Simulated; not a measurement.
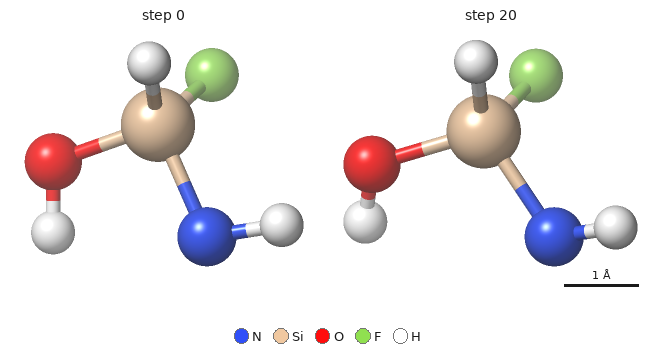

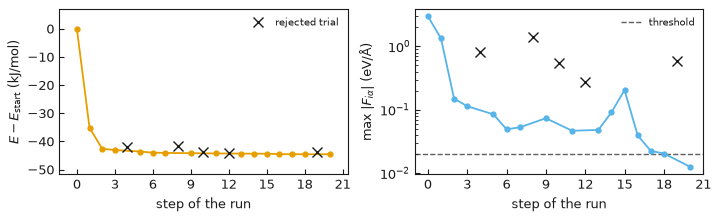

First and last geometry of a relaxation of SiNH₃OF (multiplicity 2), with the history of the run. Style: ball-and-stick. Shown at a tilt.

The run prepares the start of a later molecular dynamics calculation, from a guessed geometry.

Theory: UKS PBE0/def2-SVP. Settings: collinear spin; force threshold 0.02 eV/Å; at most 40 steps.

What do the curves and the structures tell?

Answer. It converged. An H atom moves most after the best rigid fit: 0.36 Å. By element the largest moves are H 0.36 Å, N 0.28 Å, O 0.23 Å, Si 0.09 Å, F 0.07 Å. Near-neighbour distances that change, for instance: F–Si 1.539 → 1.621 Å, H–N 1.080 → 1.027 Å, N–Si 1.702 → 1.754 Å, O–Si 1.623 → 1.640 Å. Bond angles that change, for instance: N–Si–O 97.4° → 108.6°, Si–N–H 106.9° → 115.3°, O–Si–H 113.2° → 106.9°. Among other motions, groups turn about O–Si by about 35°, N–Si by about 25°. Over 15 accepted moves (20 points after the start) the energy falls by 44.5 kJ/mol. Largest force component: 3 eV/Å at the start, 0.013 eV/Å at the end. The line search rejected the trial steps at points 4, 8, 10, 12, 19 of the run, counted from 0. The run took 83 s on 2 threads of Arm Neoverse N1, with other jobs on the host, peak memory 0.18 GiB.
